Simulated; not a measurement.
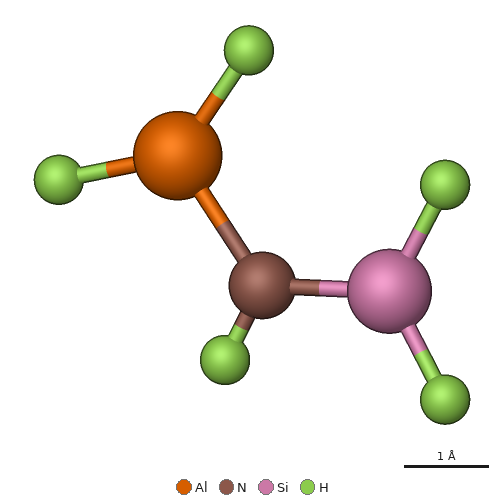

Rendered structure (ball-and-stick style).

The species has charge +1 and is a spin singlet. Computed geometry: PBE0-D4/def2-TZVP optimisation. No frequency run is at hand to confirm it as a minimum.

Q: Give the formula.

A: AlH5NSi(+), 8 atoms: 1 aluminium, 5 hydrogen, 1 nitrogen and 1 silicon.

Q: Name functional groups in it.

A: Among them: Si–H bond, Si–N bond.

Q: How many sets of symmetry-equivalent atoms are there?

A: 8: 1 Al, 1 N, 1 Si, 1 H, 1 H, 1 H, 1 H, 1 H.

Q: Write the SMILES.

A: [AlH2][NH][SiH2+]

Timing: the PBE0-D4/def2-TZVP relaxation behind this (8 atoms in its input) took 26 s on 2 threads of Intel Xeon Platinum 8488C. The host was shared, and the program was a development build.
